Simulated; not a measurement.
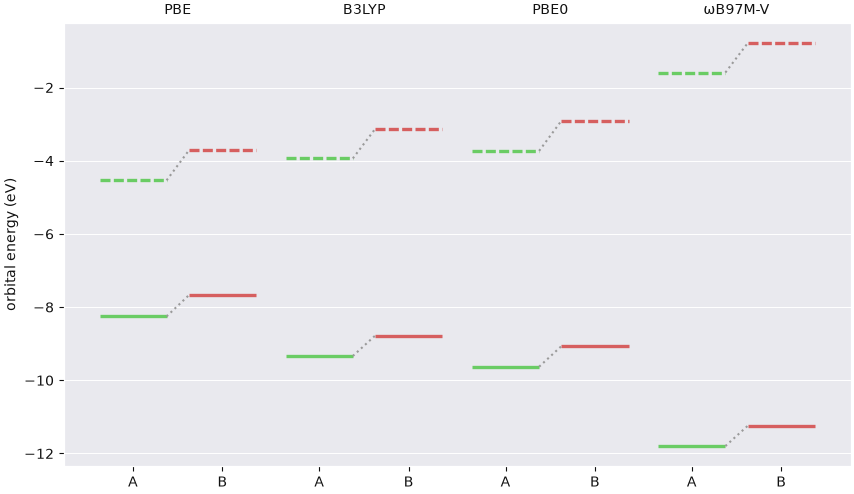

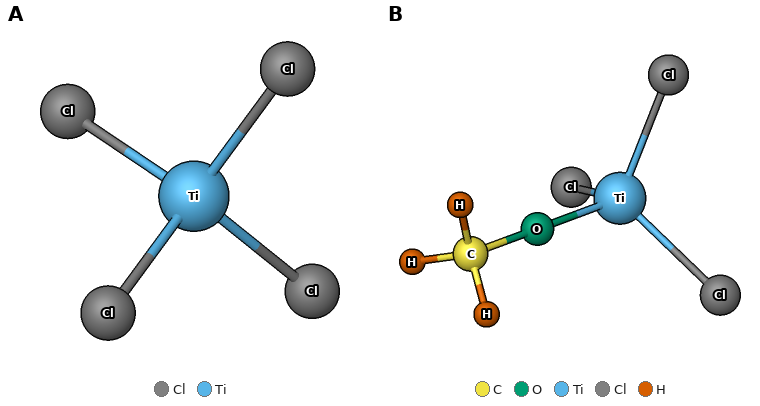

One change: A, TiCl₄ (SMILES [Cl][Ti]([Cl])([Cl])[Cl]), becomes B, CH₃Cl₃OTi (SMILES C[O][Ti]([Cl])([Cl])[Cl]). Cl on Ti is replaced by CH₃O (bound through O). HOMO (solid) and LUMO (dashed) computed in def2-TZVPP at PBE0-D4/def2-TZVP geometries, both minima by their frequencies, gas phase.

> What does the change do to HOMO and LUMO?

PBE: the HOMO rises by 0.58 eV, the LUMO rises by 0.82 eV, and the separation goes from 3.72 to 3.96 eV. B3LYP: the HOMO rises by 0.56 eV, the LUMO rises by 0.81 eV, and the separation goes from 5.40 to 5.65 eV. PBE0: the HOMO rises by 0.56 eV, the LUMO rises by 0.83 eV, and the separation goes from 5.90 to 6.16 eV. ωB97M-V: the HOMO rises by 0.56 eV, the LUMO rises by 0.81 eV, and the separation goes from 10.21 to 10.46 eV.

> Do the functionals agree on the effect?

They agree on the direction for both levels; the HOMO shift lies between 0.56 and 0.58 eV and the LUMO shift between 0.81 and 0.83 eV, while the separations themselves differ by up to 6.5 eV between functionals.
